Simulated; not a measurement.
## MoCl5F: molecular dynamics (part 1 of 2)

MoCl5F, computed with RKS BLYP-D4/def2-SVP.

One setting was made poor on purpose. It belongs to a series of runs on one base structure; here: dynamics from the start.

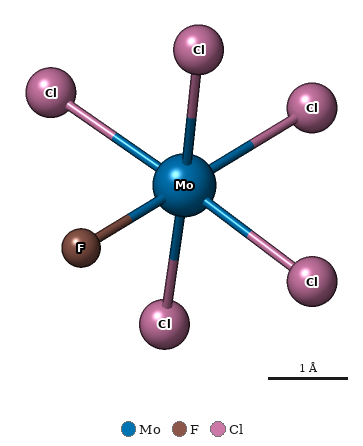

Fig. 1: The structure as given in the input (ball-and-stick view, seen at a tilt). Sticks mark near contacts. Bond lengths as drawn: Cl–Mo 2.32 to 2.33 Å and F–Mo 1.88 Å.

**Input**
```yaml
crystal:
  periodic: [false, false, false]
  atoms:
    - { symbol: Mo, position_ang: [0.0, 0.0, -0.044741] }
    - { symbol: F, position_ang: [0.0, 0.0, 1.833298] }
    - { symbol: Cl, position_ang: [2.332517, 0.0, 0.008577] }
    - { symbol: Cl, position_ang: [0.0, 2.332517, 0.008577] }
    - { symbol: Cl, position_ang: [-2.332517, 0.0, 0.008577] }
    - { symbol: Cl, position_ang: [0.0, -2.332517, 0.008577] }
    - { symbol: Cl, position_ang: [0.0, 0.0, -2.362864] }
basis:
  gaussian: { orbitals: def2-SVP }
hamiltonian:
  xc: blyp
  dispersion: d4
md:
  timestep: 8.0
  n_steps: 40
  ensemble: nvt_nose_hoover
  temperature: 300.0
  initial_velocities: maxwell_boltzmann
  seed: 571675
```

Run on 4 threads of Intel Xeon @ 2.50GHz (Skylake/Cascade Lake), 12 GiB of memory available, shared host.

Run as:
```bash
dft run input.yaml --threads 4 --pin off --max-ram 5120MiB --backend cpu --events-out ev --progress --plain --runs-dir out
```

**Output**
```
Engine: dft, x86_64-unknown-linux-gnu
Functional definition: BLYP
  parameter beta = 0.0042
  parameter a = 0.04918
  parameter b = 0.132
  parameter c = 0.2533
  parameter d = 0.349
  exchange = b88_x(beta = beta)
  correlation = lyp_c(a = a, b = b, c = c, d = d)
1426 factors; their error is unknown
mean field evaluation 1: about -67163.2820 eV, gradient 5.3e1 eV
mean field evaluation 2: about -66850.5529 eV, gradient 3.3e2 eV
mean field evaluation 4: about -67166.4639 eV, gradient 3.2e1 eV
mean field evaluation 8: about -67169.0350 eV, gradient 1.8e0 eV
mean field evaluation 16: about -67168.9662 eV, gradient 4.9e-3 eV
mean field evaluation 32: about -67168.9662 eV, gradient 1.1e-2 eV
mean field -67168.96616378 eV, -2468.4139777585 hartree, gradient 1.8e-5 eV, S^2 0.000000; 1 other end points of the search recorded, 0 dependent functions left out
the calculation of the forces begins
reference -67168.96660559 eV, -2468.4139939948 hartree; 54, 54 occupied and 81, 81 virtual orbitals, 1426 factors
md step     0: t =     0.00 fs  T =   300.0 K  F+E_penalty+E_count = -67169.86173587 eV  E_kin = 0.193890 eV  conserved = -67169.66784587 eV  (112 SCF iters)
these checks for a lower state are left out or cut short: starts, cluster_reference, orbital_swaps, neighbouring_geometries, increment
1426 factors; their error is unknown
mean field -67168.92426000 eV, -2468.4124378230 hartree, gradient 2.6e-5 eV, S^2 0.000000; 0 other end points of the search recorded, 0 dependent functions left out
[... from here on the field's lines of each further geometry are left out, up to the last ...]
md step     1: t =     8.00 fs  T =   247.4 K  F+E_penalty+E_count = -67169.82203474 eV  E_kin = 0.159881 eV  conserved = -67169.66219855 eV  (37 SCF iters, 11 dispersion substeps)
md step     2: t =    16.00 fs  T =   182.9 K  F+E_penalty+E_count = -67169.77829051 eV  E_kin = 0.118207 eV  conserved = -67169.66047121 eV  (37 SCF iters, 11 dispersion substeps)
md step     3: t =    24.00 fs  T =   147.0 K  F+E_penalty+E_count = -67169.75740854 eV  E_kin = 0.094985 eV  conserved = -67169.66359463 eV  (37 SCF iters, 11 dispersion substeps)
md step     4: t =    32.00 fs  T =    99.3 K  F+E_penalty+E_count = -67169.72179172 eV  E_kin = 0.064199 eV  conserved = -67169.65987294 eV  (36 SCF iters, 11 dispersion substeps)
md step     5: t =    40.00 fs  T =    91.2 K  F+E_penalty+E_count = -67169.71535119 eV  E_kin = 0.058920 eV  conserved = -67169.66012890 eV  (35 SCF iters, 11 dispersion substeps)
md step     6: t =    48.00 fs  T =   114.6 K  F+E_penalty+E_count = -67169.73314474 eV  E_kin = 0.074095 eV  conserved = -67169.66493913 eV  (36 SCF iters, 11 dispersion substeps)
md step     7: t =    56.00 fs  T =    91.5 K  F+E_penalty+E_count = -67169.71213332 eV  E_kin = 0.059128 eV  conserved = -67169.66168635 eV  (37 SCF iters, 11 dispersion substeps)
md step     8: t =    64.00 fs  T =    84.0 K  F+E_penalty+E_count = -67169.69972069 eV  E_kin = 0.054292 eV  conserved = -67169.65708584 eV  (37 SCF iters, 11 dispersion substeps)
md step     9: t =    72.00 fs  T =   158.9 K  F+E_penalty+E_count = -67169.74974932 eV  E_kin = 0.102710 eV  conserved = -67169.66369111 eV  (37 SCF iters, 11 dispersion substeps)
md step    10: t =    80.00 fs  T =   222.1 K  F+E_penalty+E_count = -67169.78031140 eV  E_kin = 0.143541 eV  conserved = -67169.66216951 eV  (37 SCF iters, 11 dispersion substeps)
md step    11: t =    88.00 fs  T =   263.3 K  F+E_penalty+E_count = -67169.79416817 eV  E_kin = 0.170203 eV  conserved = -67169.66119311 eV  (35 SCF iters, 11 dispersion substeps)
md step    12: t =    96.00 fs  T =   287.4 K  F+E_penalty+E_count = -67169.79925619 eV  E_kin = 0.185770 eV  conserved = -67169.66442143 eV  (37 SCF iters, 11 dispersion substeps)
md step    13: t =   104.00 fs  T =   228.4 K  F+E_penalty+E_count = -67169.74648701 eV  E_kin = 0.147588 eV  conserved = -67169.66265242 eV  (38 SCF iters, 11 dispersion substeps)
md step    14: t =   112.00 fs  T =   135.7 K  F+E_penalty+E_count = -67169.66788289 eV  E_kin = 0.087689 eV  conserved = -67169.65306514 eV  (37 SCF iters, 11 dispersion substeps)
md step    15: t =   120.00 fs  T =   146.0 K  F+E_penalty+E_count = -67169.67562956 eV  E_kin = 0.094379 eV  conserved = -67169.66134625 eV  (37 SCF iters, 11 dispersion substeps)
md step    16: t =   128.00 fs  T =   157.9 K  F+E_penalty+E_count = -67169.67562440 eV  E_kin = 0.102075 eV  conserved = -67169.66148047 eV  (37 SCF iters, 11 dispersion substeps)
md step    17: t =   136.00 fs  T =   129.3 K  F+E_penalty+E_count = -67169.64411575 eV  E_kin = 0.083541 eV  conserved = -67169.65577305 eV  (38 SCF iters, 11 dispersion substeps)
md step    18: t =   144.00 fs  T =   152.0 K  F+E_penalty+E_count = -67169.65338958 eV  E_kin = 0.098265 eV  conserved = -67169.65715768 eV  (37 SCF iters, 11 dispersion substeps)
md step    19: t =   152.00 fs  T =   202.3 K  F+E_penalty+E_count = -67169.68257951 eV  E_kin = 0.130769 eV  conserved = -67169.66187656 eV  (38 SCF iters, 11 dispersion substeps)
md step    20: t =   160.00 fs  T =   218.0 K  F+E_penalty+E_count = -67169.67556181 eV  E_kin = 0.140913 eV  conserved = -67169.65331740 eV  (38 SCF iters, 11 dispersion substeps)
md step    21: t =   168.00 fs  T =   324.3 K  F+E_penalty+E_count = -67169.73770417 eV  E_kin = 0.209608 eV  conserved = -67169.65637777 eV  (38 SCF iters, 11 dispersion substeps)
md step    22: t =   176.00 fs  T =   463.3 K  F+E_penalty+E_count = -67169.82611577 eV  E_kin = 0.299429 eV  conserved = -67169.66618331 eV  (36 SCF iters, 11 dispersion substeps)
md step    23: t =   184.00 fs  T =   445.0 K  F+E_penalty+E_count = -67169.79881039 eV  E_kin = 0.287623 eV  conserved = -67169.65993843 eV  (36 SCF iters, 11 dispersion substeps)
md step    24: t =   192.00 fs  T =   348.9 K  F+E_penalty+E_count = -67169.72661142 eV  E_kin = 0.225507 eV  conserved = -67169.65534056 eV  (36 SCF iters, 11 dispersion substeps)
md step    25: t =   200.00 fs  T =   275.1 K  F+E_penalty+E_count = -67169.67824287 eV  E_kin = 0.177791 eV  conserved = -67169.65794561 eV  (38 SCF iters, 11 dispersion substeps)
md step    26: t =   208.00 fs  T =   195.7 K  F+E_penalty+E_count = -67169.62334016 eV  E_kin = 0.126509 eV  conserved = -67169.65661293 eV  (37 SCF iters, 11 dispersion substeps)
md step    27: t =   216.00 fs  T =   168.4 K  F+E_penalty+E_count = -67169.59819807 eV  E_kin = 0.108824 eV  conserved = -67169.65119292 eV  (38 SCF iters, 11 dispersion substeps)
md step    28: t =   224.00 fs  T =   227.8 K  F+E_penalty+E_count = -67169.64663791 eV  E_kin = 0.147244 eV  conserved = -67169.66386654 eV  (38 SCF iters, 11 dispersion substeps)
md step    29: t =   232.00 fs  T =   196.5 K  F+E_penalty+E_count = -67169.61633232 eV  E_kin = 0.126999 eV  conserved = -67169.65687826 eV  (38 SCF iters, 11 dispersion substeps)
md step    30: t =   240.00 fs  T =   153.9 K  F+E_penalty+E_count = -67169.57920717 eV  E_kin = 0.099482 eV  conserved = -67169.65012124 eV  (37 SCF iters, 11 dispersion substeps)
md step    31: t =   248.00 fs  T =   232.2 K  F+E_penalty+E_count = -67169.63171515 eV  E_kin = 0.150040 eV  conserved = -67169.65573895 eV  (37 SCF iters, 11 dispersion substeps)
md step    32: t =   256.00 fs  T =   330.9 K  F+E_penalty+E_count = -67169.69514806 eV  E_kin = 0.213863 eV  conserved = -67169.66091248 eV  (37 SCF iters, 11 dispersion substeps)
md step    33: t =   264.00 fs  T =   388.4 K  F+E_penalty+E_count = -67169.71633530 eV  E_kin = 0.251055 eV  conserved = -67169.65147999 eV  (37 SCF iters, 11 dispersion substeps)
md step    34: t =   272.00 fs  T =   478.9 K  F+E_penalty+E_count = -67169.78152379 eV  E_kin = 0.309516 eV  conserved = -67169.66475866 eV  (35 SCF iters, 11 dispersion substeps)
md step    35: t =   280.00 fs  T =   429.3 K  F+E_penalty+E_count = -67169.74052661 eV  E_kin = 0.277456 eV  conserved = -67169.66058857 eV  (37 SCF iters, 11 dispersion substeps)
md step    36: t =   288.00 fs  T =   271.7 K  F+E_penalty+E_count = -67169.62585623 eV  E_kin = 0.175579 eV  conserved = -67169.65030395 eV  (37 SCF iters, 11 dispersion substeps)
md step    37: t =   296.00 fs  T =   210.5 K  F+E_penalty+E_count = -67169.58518393 eV  E_kin = 0.136016 eV  conserved = -67169.65097639 eV  (36 SCF iters, 11 dispersion substeps)
md step    38: t =   304.00 fs  T =   239.6 K  F+E_penalty+E_count = -67169.61006123 eV  E_kin = 0.154840 eV  conserved = -67169.65918797 eV  (37 SCF iters, 11 dispersion substeps)
md step    39: t =   312.00 fs  T =   235.0 K  F+E_penalty+E_count = -67169.59896387 eV  E_kin = 0.151853 eV  conserved = -67169.65377219 eV  (36 SCF iters, 11 dispersion substeps)
the calculation of the forces begins
reference -67168.72866123 eV, -2468.4052497006 hartree; 54, 54 occupied and 81, 81 virtual orbitals, 1426 factors
1426 factors; their error is unknown
mean field evaluation 352: about -67168.3383 eV, gradient 9.2e0 eV
mean field -67168.72821968 eV, -2468.4052334739 hartree, gradient 2.0e-5 eV, S^2 0.000000; 3 other end points of the search recorded, 0 dependent functions left out
the calculation of the forces begins
reference -67168.72866123 eV, -2468.4052497006 hartree; 54, 54 occupied and 81, 81 virtual orbitals, 1426 factors
md step    40: t =   320.00 fs  T =   257.5 K  F+E_penalty+E_count = -67169.61232292 eV  E_kin = 0.166430 eV  conserved = -67169.65579347 eV  (76 SCF iters, 11 dispersion substeps)
```

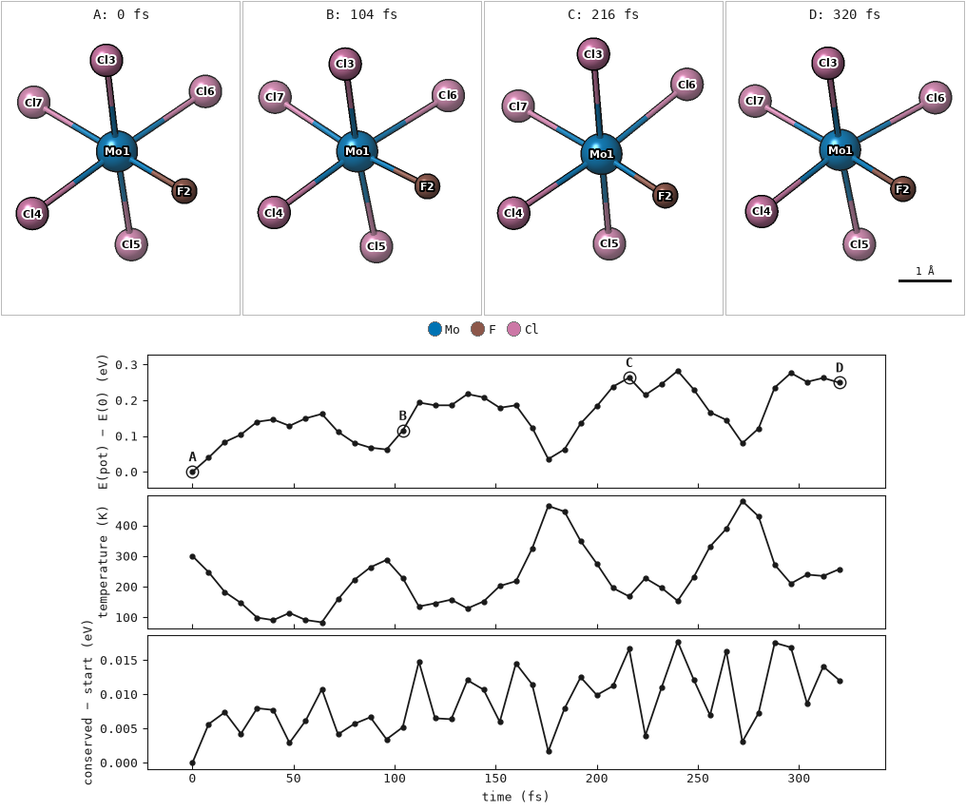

Fig. 2: Frames of the molecular dynamics (ball-and-stick, seen at a tilt) above the curves, on which the letters mark them. The trajectory kept here has 41 frames over 320 fs. The temperature starts at 300 K, ranges from 84 to 479 K and averages 290 K over the second half. The potential energy ends 0.249 eV above its first value. The conserved quantity stays within 0.018 eV. After an unweighted best fit of the last frame on the first, the root-mean-square displacement is 0.12 Å.

```
Total energy: -67169.61276448 eV, -2468.4377398957 hartree
Atom 0 at    -0.013905    -0.024418    -0.113375 Å, force     0.153420     0.650284    -0.433683 eV/Å
Atom 1 at     0.023316     0.046917     1.718453 Å, force    -0.140232    -0.151390     1.470650 eV/Å
Atom 2 at     2.337304     0.102023     0.027174 Å, force    -0.072598    -0.522913    -0.344923 eV/Å
Atom 3 at     0.115712     2.319999     0.143123 Å, force    -0.530157     0.008536    -0.497846 eV/Å
Atom 4 at    -2.367911    -0.076833     0.021715 Å, force     0.301301     0.325297    -0.243728 eV/Å
Atom 5 at    -0.059320    -2.316432     0.167186 Å, force     0.309541    -0.268071    -0.347210 eV/Å
Atom 6 at    -0.000645     0.012190    -2.440440 Å, force    -0.021275    -0.041743     0.396740 eV/Å
Dipole moment:    -0.032254    -0.093767    -0.187261 e Å
```

**Trajectory as extended XYZ (Å, eV, eV/Å), 29 of the 41 frames kept, from step=0 to step=40**
```
7
Properties=species:S:1:pos:R:3:forces:R:3 step=0 time_fs=0.0 energy=-67169.86174 temperature=300.0
Mo    0.0000    0.0000   -0.0447    0.0000   0.0000   0.0043
F     0.0000    0.0000    1.8333    0.0000   0.0000  -0.0001
Cl    2.3325    0.0000    0.0086   -0.0001   0.0000  -0.0008
Cl    0.0000    2.3325    0.0086    0.0000  -0.0001  -0.0008
Cl   -2.3325    0.0000    0.0086    0.0001   0.0000  -0.0008
Cl    0.0000   -2.3325    0.0086    0.0000   0.0001  -0.0008
Cl    0.0000    0.0000   -2.3629    0.0000   0.0000  -0.0011
7
Properties=species:S:1:pos:R:3:forces:R:3 step=1 time_fs=8.0 energy=-67169.82204 temperature=247.4
Mo   -0.0023    0.0132   -0.0219    0.1344  -0.6299  -1.2544
F     0.0252   -0.0059    1.8157   -0.0342  -0.0364   0.9835
Cl    2.3341   -0.0057    0.0012   -0.0036   0.0565   0.0266
Cl   -0.0297    2.3180   -0.0081    0.0936   0.3355   0.0422
Cl   -2.3259    0.0288    0.0002   -0.1232  -0.1092   0.0683
Cl    0.0048   -2.3584   -0.0203   -0.0691   0.3572   0.0850
Cl    0.0096   -0.0152   -2.3541    0.0021   0.0262   0.0487
7
Properties=species:S:1:pos:R:3:forces:R:3 step=3 time_fs=24.0 energy=-67169.75741 temperature=147.0
Mo   -0.0038    0.0247   -0.0014    0.2992  -1.1624  -0.5178
F     0.0713   -0.0220    1.8742   -0.1297  -0.0319  -0.1617
Cl    2.3366   -0.0133   -0.0117   -0.0766   0.1546   0.0986
Cl   -0.0828    2.3103   -0.0386    0.2680   0.5232   0.1242
Cl   -2.3204    0.0789   -0.0118   -0.1808  -0.3005   0.1864
Cl    0.0097   -2.3872   -0.0721   -0.1719   0.7256   0.2653
Cl    0.0289   -0.0438   -2.3338   -0.0083   0.0915   0.0050
7
Properties=species:S:1:pos:R:3:forces:R:3 step=4 time_fs=32.0 energy=-67169.72179 temperature=99.3
Mo   -0.0018    0.0197    0.0010    0.2675  -0.9456   0.2210
F     0.0892   -0.0320    1.9134   -0.1895   0.0005  -0.9870
Cl    2.3362   -0.0134   -0.0159   -0.0812   0.1885   0.1349
Cl   -0.1032    2.3202   -0.0511    0.3387   0.3041   0.1573
Cl   -2.3224    0.0970   -0.0134   -0.1144  -0.3617   0.2220
Cl    0.0080   -2.3837   -0.0919   -0.1984   0.6840   0.3376
Cl    0.0385   -0.0562   -2.3230   -0.0227   0.1302  -0.0859
7
Properties=species:S:1:pos:R:3:forces:R:3 step=6 time_fs=48.0 energy=-67169.73315 temperature=114.6
Mo    0.0064   -0.0060    0.0106   -0.1156   0.1692  -0.3519
F     0.1063   -0.0522    1.8930   -0.1765  -0.0003  -0.3731
Cl    2.3321   -0.0034   -0.0169    0.0815   0.2130   0.1662
Cl   -0.1260    2.3512   -0.0677    0.4059  -0.2747   0.1870
Cl   -2.3310    0.1142   -0.0047    0.0581  -0.3890   0.2273
Cl   -0.0060   -2.3442   -0.1136   -0.2028   0.0828   0.4081
Cl    0.0566   -0.0737   -2.3074   -0.0505   0.1990  -0.2636
7
Properties=species:S:1:pos:R:3:forces:R:3 step=7 time_fs=56.0 energy=-67169.71213 temperature=91.5
Mo    0.0103   -0.0195    0.0142   -0.3234   0.8064  -1.3935
F     0.1058   -0.0624    1.8527   -0.1098  -0.0086   0.7785
Cl    2.3312    0.0073   -0.0131    0.1740   0.1970   0.1595
Cl   -0.1271    2.3623   -0.0714    0.3924  -0.4566   0.1871
Cl   -2.3346    0.1128    0.0058    0.1092  -0.3580   0.2002
Cl   -0.0186   -2.3184   -0.1141   -0.1825  -0.3954   0.3868
Cl    0.0646   -0.0776   -2.3056   -0.0598   0.2152  -0.3187
```

Timing: the BLYP-D4/def2-SVP dynamics run behind this (7 atoms in its input) took 2.1 min on 4 threads of Intel Xeon Platinum 8259CL (Skylake/Cascade Lake). The machine was shared, and the program was a development build.
